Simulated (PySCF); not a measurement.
# C5H8Si: the cost of one run

The runs use PySCF 2.14.0, with density-fitted response routines of our own; the level of theory stands in each step. All values are computed, except where a source is named. Atoms count from 0, in the outputs and in this text.

## (1) Starting geometry

14 atoms, charge 0, multiplicity 1; geometry from: PBE0-D3(BJ)/def2-SVP.

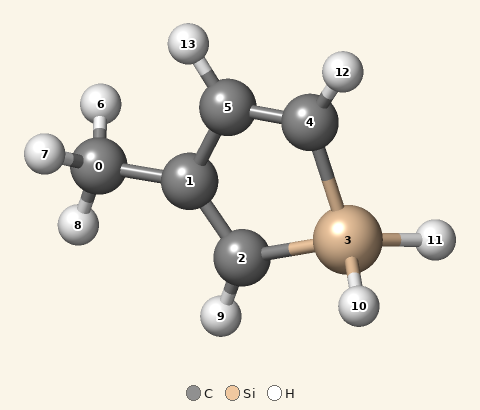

The starting geometry (carbon grey, silicon light orange, hydrogen white), atoms numbered.

## (2) X-ray photoelectron lines: SCAN, X2C

Job settings and geometry (Å):

```
{"job": {"kind": "xps"}, "charge": 0, "multiplicity": 1}
C      2.153868     0.039193    -0.235395
C      0.673543     0.114952    -0.041798
C     -0.014382     1.200486     0.384319
Si    -1.822403     0.738956     0.440036
C     -1.481299    -1.005013    -0.156254
C     -0.148196    -1.093168    -0.334306
H      2.398605    -0.229702    -1.276681
H      2.591066    -0.747158     0.402725
H      2.645388     0.991847     0.002535
H      0.486316     2.140606     0.626019
H     -2.435029     0.799142     1.804008
H     -2.690653     1.533076    -0.484708
H     -2.154590    -1.842887    -0.347395
H      0.354330    -2.004632    -0.681502
```

Level: delta-SCF UKS SCAN, pcX-2 on the ionised atom, pcseg-1 elsewhere, spin-free X2C.

Started as:

```console
> OMP_NUM_THREADS=1 python probes_run.py task.json out
```

The driver reads the jobs from task.json and runs them one after another.

Q: Estimate the wall time and peak memory of this first job on 1 thread of Arm Neoverse V2, shared host.

About 47 s, with a peak of 0.63 GiB.
